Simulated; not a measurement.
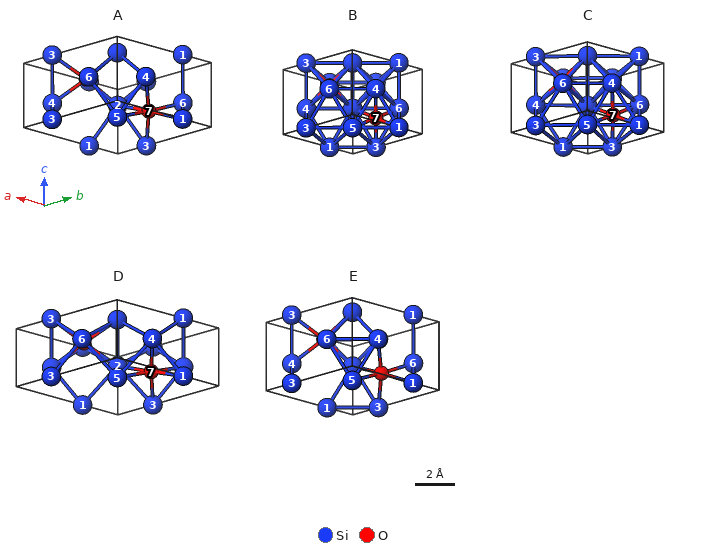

5 geometries from one relaxation of a crystal of Si3O (a generated structure, set up in P6_322) (coarse preliminary run), in shuffled order. The picture is a ball-and-stick view of the cell of the calculation, seen from a free direction.

The calculation used DFT PBEsol, scalar-relativistic, plane waves, PAW. (plane-wave cutoff 420 eV; k-point mesh 6 × 6 × 6; occupations gaussian; smearing width 0.1 eV; no spin polarisation; cell and atoms relaxed; force threshold 0.05 eV/Å; at most 80 steps)

Put them in the order of the run, from the start to the converged end.

Answer. B, C, E, A, D. They are steps 0, 2, 5, 10, 20, at +2724 meV per atom, +972 meV per atom, +338 meV per atom, +89.5 meV per atom relative to the last. Over 15 accepted moves (20 points after the start) the energy falls by 2724 meV per atom. The largest force component goes from 5.8 to 0.00068 eV/Å. The pressure goes from 200.81 to 0.04 GPa. The line search rejected the trial steps at points 13, 15 of the run. The SCF was repeated 3 times at an unchanged geometry on a basis and grid sized afresh for the cell, which shifted the energy by 159 meV per atom at most. The largest moves relative to the cell, 0.087 Å, are those of Si atoms. O stays in place. Cell: a = b 4.157 → 6.048 Å (+45.5 %), c 3.837 → 3.434 Å (−10.5 %). Volume +89.4 %. Near-neighbour distances that change, for instance: Si–Si 2.400 → 3.643 Å, Si–Si 2.400 → 3.419 Å, O–Si 1.685 → 2.152 Å, Si–Si 2.367 → 2.715 Å. Bond angles that change, for instance: Si–O–Si 89.2° → 71.6°, Si–O–Si 90.8° → 105.1°, Si–O–Si 89.2° → 78.2°. The space group stays P6_322 (No. 182).

Cost: a run of the PBEsol cell relaxation behind this (8 atoms in its input) took 38 s on 2 threads of Intel Xeon 6975P-C (Granite Rapids), with a peak memory of 0.44 GiB. Command: `dft run input.yaml --threads 2 --pin off --max-ram 7168MiB --backend cpu --events-out ev --progress --plain --runs-dir out`. The host was shared, and the program was a development build.
